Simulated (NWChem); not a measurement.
**Energy and gradient calculation of SiNH₂ClF (part 2 of 3)**

The same run, continued: SiNH₂ClF, multiplicity 2; HF/3-21G, UHF (NWChem 7.3.0). The geometry comes from this level: PBE0-D4/def2-TZVP.

Geometry of the input (Å):
```
N  -0.4535  0.7513  0.0531
Si 0.4376  -0.6011  -0.4758
F  1.9507  -0.3481  -0.0313
Cl -0.3156  -2.2584  0.4808
H  -1.4606  0.7115  0.0734
H  -0.1164  1.6808  -0.1465
```

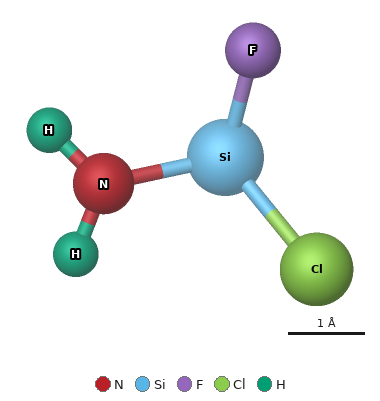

**Figure 1.** The structure (ball-and-stick view, seen on its broad side).

Output, continued:
```
 Vector   27  Occ=0.000000D+00  E= 1.790097D-01
              MO Center=  4.5D-01, -7.2D-01, -6.5D-01, r^2= 4.0D+00
   Bfn.  Coefficient  Atom+Function         Bfn.  Coefficient  Atom+Function
  ----- ------------  ---------------      ----- ------------  ---------------
    20      0.920386  2 Si px                21     -0.828279  2 Si py
     6      0.781144  1 N  s                 28     -0.392837  3 F  s
    42     -0.311341  4 Cl px                 9     -0.231932  1 N  pz
    30      0.202363  3 F  py                41     -0.190269  4 Cl s
    16      0.183485  2 Si px                17     -0.181328  2 Si py

 Vector   28  Occ=0.000000D+00  E= 2.274530D-01
              MO Center= -5.6D-03,  2.9D-01,  1.3D-01, r^2= 4.2D+00
   Bfn.  Coefficient  Atom+Function         Bfn.  Coefficient  Atom+Function
  ----- ------------  ---------------      ----- ------------  ---------------
     6      1.188431  1 N  s                 48     -0.640395  6 H  s
    19     -0.621632  2 Si s                 46     -0.615825  5 H  s
    22     -0.578006  2 Si pz                28      0.372614  3 F  s
    43      0.245006  4 Cl py                20     -0.227553  2 Si px
    18     -0.189186  2 Si pz                21     -0.186296  2 Si py

 Vector   29  Occ=0.000000D+00  E= 3.095050D-01
              MO Center= -9.9D-01,  7.2D-01, -1.0D-01, r^2= 3.3D+00
   Bfn.  Coefficient  Atom+Function         Bfn.  Coefficient  Atom+Function
  ----- ------------  ---------------      ----- ------------  ---------------
    46      1.390804  5 H  s                  7      0.889767  1 N  px
    48     -0.798186  6 H  s                 21     -0.515699  2 Si py
     8      0.362734  1 N  py                15     -0.256548  2 Si s
     3      0.244122  1 N  px                41     -0.223409  4 Cl s
     6     -0.209006  1 N  s                 17      0.205616  2 Si py

 Vector   30  Occ=0.000000D+00  E= 3.271825D-01
              MO Center=  2.2D-01,  3.7D-01, -3.4D-01, r^2= 4.9D+00
   Bfn.  Coefficient  Atom+Function         Bfn.  Coefficient  Atom+Function
  ----- ------------  ---------------      ----- ------------  ---------------
    48      1.299038  6 H  s                  8     -0.813975  1 N  py
    21     -0.799662  2 Si py                22     -0.775643  2 Si pz
    15     -0.463441  2 Si s                 19     -0.448356  2 Si s
    46      0.432918  5 H  s                  6     -0.328709  1 N  s
    20      0.283745  2 Si px                 4     -0.235258  1 N  py

 Vector   31  Occ=0.000000D+00  E= 4.147260D-01
              MO Center=  1.5D-01, -5.8D-01, -7.7D-01, r^2= 3.9D+00
   Bfn.  Coefficient  Atom+Function         Bfn.  Coefficient  Atom+Function
  ----- ------------  ---------------      ----- ------------  ---------------
    19      2.288058  2 Si s                 15     -1.514620  2 Si s
    46     -0.622027  5 H  s                 18      0.578156  2 Si pz
    48     -0.412996  6 H  s                 41     -0.398020  4 Cl s
    20     -0.326254  2 Si px                 8      0.317762  1 N  py
     7     -0.289036  1 N  px                28     -0.267409  3 F  s

 Vector   32  Occ=0.000000D+00  E= 4.615303D-01
              MO Center=  4.3D-01, -6.4D-01, -1.3D-01, r^2= 3.6D+00
   Bfn.  Coefficient  Atom+Function         Bfn.  Coefficient  Atom+Function
  ----- ------------  ---------------      ----- ------------  ---------------
    22     -1.155476  2 Si pz                18      1.063795  2 Si pz
    19     -0.749669  2 Si s                 21      0.690979  2 Si py
    17     -0.654466  2 Si py                15      0.626696  2 Si s
    41      0.508176  4 Cl s                 48     -0.387663  6 H  s
    46      0.328918  5 H  s                 14     -0.264450  2 Si pz

 Vector   33  Occ=0.000000D+00  E= 5.731823D-01
              MO Center=  2.7D-01, -2.3D-01, -3.5D-01, r^2= 2.6D+00
   Bfn.  Coefficient  Atom+Function         Bfn.  Coefficient  Atom+Function
  ----- ------------  ---------------      ----- ------------  ---------------
    17      1.267127  2 Si py                21     -0.901689  2 Si py
    15      0.772634  2 Si s                 16     -0.656090  2 Si px
    20      0.466917  2 Si px                19     -0.450136  2 Si s
    18      0.437648  2 Si pz                 8      0.391200  1 N  py
    22     -0.313374  2 Si pz                13     -0.303136  2 Si py

 Vector   34  Occ=0.000000D+00  E= 6.010073D-01
              MO Center=  7.5D-01, -4.4D-01, -4.3D-01, r^2= 2.9D+00
   Bfn.  Coefficient  Atom+Function         Bfn.  Coefficient  Atom+Function
  ----- ------------  ---------------      ----- ------------  ---------------
    16      1.373021  2 Si px                20     -1.087604  2 Si px
    15      0.535835  2 Si s                 46     -0.472970  5 H  s
    29      0.416382  3 F  px                17      0.369716  2 Si py
    12     -0.332162  2 Si px                18      0.325972  2 Si pz
    48      0.327152  6 H  s                 19     -0.281964  2 Si s

 Vector   35  Occ=0.000000D+00  E= 7.779370D-01
              MO Center= -5.3D-01, -2.7D+00,  6.6D-01, r^2= 2.0D+00
   Bfn.  Coefficient  Atom+Function         Bfn.  Coefficient  Atom+Function
  ----- ------------  ---------------      ----- ------------  ---------------
    41      1.553483  4 Cl s                 37     -1.350855  4 Cl s
    39      0.750097  4 Cl py                43     -0.604374  4 Cl py
    19     -0.537504  2 Si s                 15      0.321751  2 Si s
    38      0.319228  4 Cl px                33      0.293614  4 Cl s
    40     -0.261346  4 Cl pz                42     -0.261133  4 Cl px

                     UHF Final Beta Molecular Orbital Analysis
                     -----------------------------------------

 Vector   14  Occ=1.000000D+00  E=-1.164623D+00
              MO Center= -4.5D-01,  5.8D-01, -1.2D-02, r^2= 1.2D+00
   Bfn.  Coefficient  Atom+Function         Bfn.  Coefficient  Atom+Function
  ----- ------------  ---------------      ----- ------------  ---------------
     6      0.656015  1 N  s                  1     -0.211276  1 N  s
     2      0.183049  1 N  s

 Vector   15  Occ=1.000000D+00  E=-1.101377D+00
              MO Center= -2.5D-01, -1.9D+00,  3.5D-01, r^2= 1.5D+00
   Bfn.  Coefficient  Atom+Function         Bfn.  Coefficient  Atom+Function
  ----- ------------  ---------------      ----- ------------  ---------------
    37      0.528604  4 Cl s                 41      0.525266  4 Cl s
    33     -0.436829  4 Cl s                  6     -0.183706  1 N  s

 Vector   16  Occ=1.000000D+00  E=-7.409729D-01
              MO Center=  9.4D-01, -2.3D-01, -1.0D-02, r^2= 2.7D+00
   Bfn.  Coefficient  Atom+Function         Bfn.  Coefficient  Atom+Function
  ----- ------------  ---------------      ----- ------------  ---------------
    29      0.366852  3 F  px                25      0.333505  3 F  px
    15     -0.317448  2 Si s                 11      0.202765  2 Si s
    28      0.199207  3 F  s

 Vector   17  Occ=1.000000D+00  E=-6.913185D-01
              MO Center= -3.6D-01,  7.0D-01,  1.6D-02, r^2= 1.8D+00
   Bfn.  Coefficient  Atom+Function         Bfn.  Coefficient  Atom+Function
  ----- ------------  ---------------      ----- ------------  ---------------
     3      0.259074  1 N  px                 7      0.259841  1 N  px
     8      0.243298  1 N  py                 4      0.239270  1 N  py
    47      0.217364  6 H  s                 45     -0.185051  5 H  s

 Vector   18  Occ=1.000000D+00  E=-6.549185D-01
              MO Center=  1.3D+00, -1.5D-01, -5.1D-02, r^2= 1.9D+00
   Bfn.  Coefficient  Atom+Function         Bfn.  Coefficient  Atom+Function
  ----- ------------  ---------------      ----- ------------  ---------------
    30      0.478550  3 F  py                26      0.421764  3 F  py
     4     -0.173181  1 N  py                 8     -0.172778  1 N  py

 Vector   19  Occ=1.000000D+00  E=-6.385471D-01
              MO Center=  1.8D+00, -3.4D-01, -3.4D-02, r^2= 9.8D-01
   Bfn.  Coefficient  Atom+Function         Bfn.  Coefficient  Atom+Function
  ----- ------------  ---------------      ----- ------------  ---------------
    31      0.562650  3 F  pz                27      0.488686  3 F  pz

 Vector   20  Occ=1.000000D+00  E=-6.160718D-01
              MO Center=  8.5D-01, -1.8D-01, -1.5D-02, r^2= 2.9D+00
   Bfn.  Coefficient  Atom+Function         Bfn.  Coefficient  Atom+Function
  ----- ------------  ---------------      ----- ------------  ---------------
    29      0.369480  3 F  px                25      0.318228  3 F  px
    30     -0.238944  3 F  py                 7      0.222914  1 N  px
    26     -0.209594  3 F  py                 3      0.207391  1 N  px
     8     -0.164971  1 N  py                16     -0.161630  2 Si px

 Vector   21  Occ=1.000000D+00  E=-5.246769D-01
              MO Center= -9.2D-02, -1.6D+00,  3.2D-01, r^2= 3.0D+00
   Bfn.  Coefficient  Atom+Function         Bfn.  Coefficient  Atom+Function
  ----- ------------  ---------------      ----- ------------  ---------------
    39      0.344675  4 Cl py                43      0.292670  4 Cl py
    40     -0.243880  4 Cl pz                17     -0.225541  2 Si py
    44     -0.223103  4 Cl pz                30      0.197464  3 F  py
    38      0.196806  4 Cl px                 8      0.192923  1 N  py
    42      0.169845  4 Cl px                26      0.164403  3 F  py

 Vector   22  Occ=1.000000D+00  E=-4.808809D-01
              MO Center= -2.6D-01, -1.8D+00,  3.5D-01, r^2= 2.3D+00
   Bfn.  Coefficient  Atom+Function         Bfn.  Coefficient  Atom+Function
  ----- ------------  ---------------      ----- ------------  ---------------
    40      0.438249  4 Cl pz                44      0.381415  4 Cl pz
    38      0.242842  4 Cl px                39      0.207933  4 Cl py
    36     -0.203443  4 Cl pz                42      0.200396  4 Cl px
    43      0.188988  4 Cl py                 9      0.187506  1 N  pz

 Vector   23  Occ=1.000000D+00  E=-4.725739D-01
              MO Center= -2.8D-01, -2.2D+00,  4.5D-01, r^2= 1.5D+00
   Bfn.  Coefficient  Atom+Function         Bfn.  Coefficient  Atom+Function
  ----- ------------  ---------------      ----- ------------  ---------------
    38      0.484737  4 Cl px                42      0.425350  4 Cl px
    39     -0.323521  4 Cl py                43     -0.277952  4 Cl py
    34     -0.224169  4 Cl px

 Vector   24  Occ=1.000000D+00  E=-4.308385D-01
              MO Center= -3.6D-01,  2.3D-01,  1.1D-01, r^2= 2.2D+00
   Bfn.  Coefficient  Atom+Function         Bfn.  Coefficient  Atom+Function
  ----- ------------  ---------------      ----- ------------  ---------------
     9      0.546603  1 N  pz                 5      0.393975  1 N  pz
    40     -0.217968  4 Cl pz                44     -0.193482  4 Cl pz
     6      0.164729  1 N  s

 Vector   25  Occ=0.000000D+00  E= 2.791660D-02
              MO Center=  3.1D-01, -7.7D-01, -9.9D-01, r^2= 2.7D+00
   Bfn.  Coefficient  Atom+Function         Bfn.  Coefficient  Atom+Function
  ----- ------------  ---------------      ----- ------------  ---------------
    19      0.916483  2 Si s                 22     -0.363327  2 Si pz
     9      0.289109  1 N  pz                44      0.274134  4 Cl pz
    18     -0.230095  2 Si pz                41     -0.228384  4 Cl s
     6     -0.223962  1 N  s                 11     -0.195004  2 Si s
    40      0.172230  4 Cl pz                43     -0.172204  4 Cl py

 Vector   26  Occ=0.000000D+00  E= 2.001865D-01
              MO Center=  4.5D-01, -4.5D-01, -6.5D-01, r^2= 4.2D+00
   Bfn.  Coefficient  Atom+Function         Bfn.  Coefficient  Atom+Function
  ----- ------------  ---------------      ----- ------------  ---------------
    21      0.990297  2 Si py                41      0.915613  4 Cl s
    20      0.863655  2 Si px                43      0.565042  4 Cl py
    22     -0.529576  2 Si pz                19     -0.499803  2 Si s
    44     -0.339038  4 Cl pz                28     -0.309106  3 F  s
    46      0.296631  5 H  s                 48     -0.223551  6 H  s

 Vector   27  Occ=0.000000D+00  E= 2.174371D-01
              MO Center=  3.0D-01, -4.5D-01, -5.8D-01, r^2= 4.5D+00
   Bfn.  Coefficient  Atom+Function         Bfn.  Coefficient  Atom+Function
  ----- ------------  ---------------      ----- ------------  ---------------
     6      0.989271  1 N  s                 20      0.886125  2 Si px
    21     -0.813772  2 Si py                28     -0.348624  3 F  s
    48     -0.296689  6 H  s                 42     -0.271330  4 Cl px
     9     -0.239463  1 N  pz                30      0.184707  3 F  py
    41     -0.173230  4 Cl s                 38     -0.156896  4 Cl px

 Vector   28  Occ=0.000000D+00  E= 2.350694D-01
              MO Center=  1.4D-01,  7.4D-02,  1.1D-01, r^2= 4.4D+00
   Bfn.  Coefficient  Atom+Function         Bfn.  Coefficient  Atom+Function
  ----- ------------  ---------------      ----- ------------  ---------------
     6      1.034616  1 N  s                 22     -0.625085  2 Si pz
    46     -0.608925  5 H  s                 19     -0.590412  2 Si s
    48     -0.590285  6 H  s                 28      0.443030  3 F  s
    20     -0.406535  2 Si px                43      0.241241  4 Cl py
    18     -0.194432  2 Si pz                29     -0.191891  3 F  px

 Vector   29  Occ=0.000000D+00  E= 3.129282D-01
              MO Center= -9.1D-01,  8.9D-01, -9.6D-02, r^2= 3.1D+00
   Bfn.  Coefficient  Atom+Function         Bfn.  Coefficient  Atom+Function
  ----- ------------  ---------------      ----- ------------  ---------------
    46      1.328086  5 H  s                 48     -0.955507  6 H  s
     7      0.866827  1 N  px                 8      0.462768  1 N  py
    21     -0.425711  2 Si py                 3      0.234970  1 N  px
    20     -0.229098  2 Si px                41     -0.225521  4 Cl s
    17      0.188310  2 Si py                16      0.186482  2 Si px

 Vector   30  Occ=0.000000D+00  E= 3.422816D-01
              MO Center=  1.1D-01,  3.6D-01, -1.8D-01, r^2= 4.8D+00
   Bfn.  Coefficient  Atom+Function         Bfn.  Coefficient  Atom+Function
  ----- ------------  ---------------      ----- ------------  ---------------
    48      1.248492  6 H  s                 21     -0.947774  2 Si py
     8     -0.819447  1 N  py                19     -0.801528  2 Si s
    46      0.679359  5 H  s                 22     -0.659338  2 Si pz
    20      0.367175  2 Si px                 7      0.342035  1 N  px
     6     -0.298394  1 N  s                 15     -0.261843  2 Si s

 Vector   31  Occ=0.000000D+00  E= 4.470983D-01
              MO Center=  1.6D-01, -9.2D-01, -8.9D-02, r^2= 3.5D+00
   Bfn.  Coefficient  Atom+Function         Bfn.  Coefficient  Atom+Function
  ----- ------------  ---------------      ----- ------------  ---------------
    19      2.220394  2 Si s                 15     -1.728935  2 Si s
    46     -0.613241  5 H  s                 41     -0.554158  4 Cl s
    22      0.528793  2 Si pz                17      0.490626  2 Si py
    21     -0.414833  2 Si py                20     -0.398353  2 Si px
     7     -0.264438  1 N  px                28     -0.228643  3 F  s

 Vector   32  Occ=0.000000D+00  E= 4.919059D-01
              MO Center=  4.4D-01, -4.0D-01, -8.9D-01, r^2= 3.1D+00
   Bfn.  Coefficient  Atom+Function         Bfn.  Coefficient  Atom+Function
  ----- ------------  ---------------      ----- ------------  ---------------
    18      1.242822  2 Si pz                22     -1.030985  2 Si pz
    21      0.466021  2 Si py                17     -0.458717  2 Si py
    19      0.454672  2 Si s                 15     -0.395664  2 Si s
    48     -0.397131  6 H  s                 14     -0.324292  2 Si pz
    41      0.223233  4 Cl s

 Vector   33  Occ=0.000000D+00  E= 5.934511D-01
              MO Center=  3.2D-01, -2.4D-01, -3.3D-01, r^2= 2.4D+00
   Bfn.  Coefficient  Atom+Function         Bfn.  Coefficient  Atom+Function
  ----- ------------  ---------------      ----- ------------  ---------------
    17      1.334980  2 Si py                21     -0.868244  2 Si py
    15      0.694601  2 Si s                 18      0.543001  2 Si pz
    16     -0.444393  2 Si px                 8      0.409805  1 N  py
    22     -0.352087  2 Si pz                 7     -0.323977  1 N  px
    13     -0.322190  2 Si py                19     -0.315791  2 Si s

 Vector   34  Occ=0.000000D+00  E= 6.190786D-01
              MO Center=  7.2D-01, -5.0D-01, -4.7D-01, r^2= 2.8D+00
   Bfn.  Coefficient  Atom+Function         Bfn.  Coefficient  Atom+Function
  ----- ------------  ---------------      ----- ------------  ---------------
    16      1.464898  2 Si px                20     -1.094190  2 Si px
    46     -0.468230  5 H  s                 15      0.425011  2 Si s
    29      0.416585  3 F  px                12     -0.356141  2 Si px
    48      0.305068  6 H  s                 19     -0.229801  2 Si s
    18      0.228010  2 Si pz                25      0.215898  3 F  px

 Vector   35  Occ=0.000000D+00  E= 7.824360D-01
              MO Center= -5.2D-01, -2.7D+00,  6.0D-01, r^2= 2.0D+00
   Bfn.  Coefficient  Atom+Function         Bfn.  Coefficient  Atom+Function
  ----- ------------  ---------------      ----- ------------  ---------------
    41      1.574180  4 Cl s                 37     -1.357051  4 Cl s
    39      0.767500  4 Cl py                43     -0.610945  4 Cl py
    19     -0.552854  2 Si s                 15      0.323026  2 Si s
    38      0.315885  4 Cl px                33      0.293006  4 Cl s
    21      0.275855  2 Si py                42     -0.251076  4 Cl px
```

Run time: the NWChem run behind this (6 atoms in its input) took 3.9 s (wall time) on one thread of Intel Xeon Platinum 8488C (Sapphire Rapids). The command was `nwchem clfh2nsi.nw > clfh2nsi.out`. The host was shared with other jobs.
